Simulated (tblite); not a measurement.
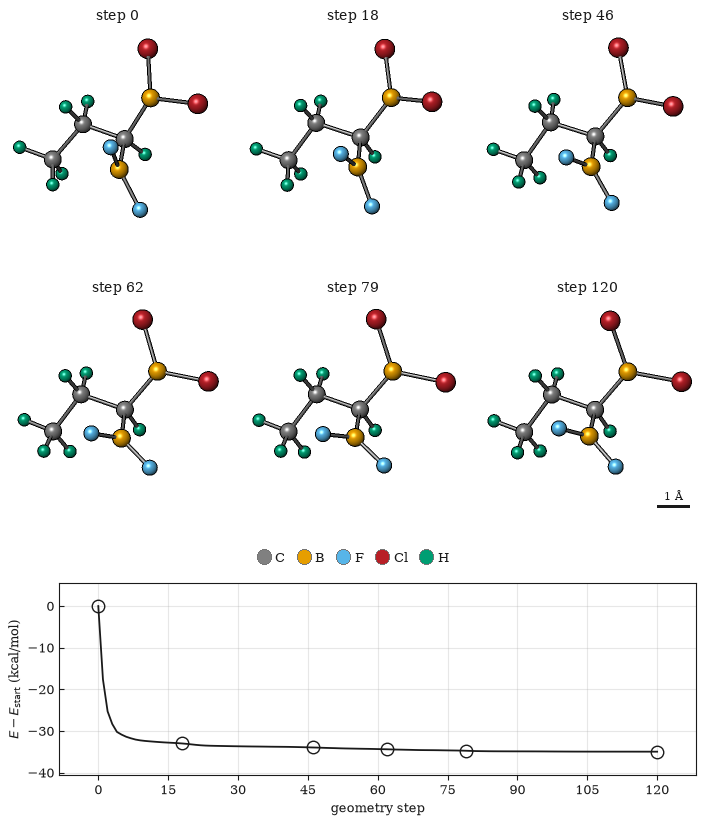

Frames of a relaxation of C$_{3}$H$_{6}$B$_{2}$Cl$_{2}$F$_{2}$, marked on the history of the run. A ball-and-stick model, seen at a tilt.

Method: tblite, GFN2-xTB geometry optimisation, gas phase. 

What happens along the run?

After 120 geometry steps the energy has fallen by 34.9 kcal/mol. A Cl atom moves most after the best rigid fit: 1.27 Å. Largest moves by element: Cl 1.27 Å, F 0.78 Å, H 0.37 Å, B 0.28 Å, C 0.07 Å. Some distances before and after: B–F 1.466 → 1.315 Å, B–Cl 1.862 → 1.711 Å, B–F 1.428 → 1.316 Å, C–C 1.475 → 1.545 Å. Among the angles between lasting bonds that change: C–B–F 114.6° → 123.2°, C–C–B 107.5° → 113.6°, C–C–H 114.5° → 108.6°. The run took 1.4 s on 1 thread of AMD EPYC 7R43 64-Core Processor, with other jobs on the host. From step 0 to 18: an F atom moves most (0.27 Å), energy −33.0 kcal/mol. From step 18 to 46: F and Cl atoms move most (0.34 Å), energy −0.96 kcal/mol. From step 46 to 62: F and Cl atoms move most (0.41 Å), energy −0.44 kcal/mol. From step 62 to 79: a Cl atom moves most (0.29 Å), energy −0.35 kcal/mol. From step 79 to 120: a Cl atom moves most (0.25 Å), energy −0.22 kcal/mol.

```tsv
step	E − E(0), kcal/mol
0	0.00
1	-17.60
2	-25.27
3	-28.30
4	-30.20
5	-30.85
6	-31.37
7	-31.73
8	-32.04
9	-32.23
10	-32.36
16	-32.83
22	-33.41
27	-33.59
33	-33.70
39	-33.77
45	-33.90
51	-34.10
56	-34.23
62	-34.37
68	-34.53
74	-34.62
79	-34.72
85	-34.85
91	-34.87
97	-34.90
103	-34.93
108	-34.93
114	-34.94
120	-34.94
```
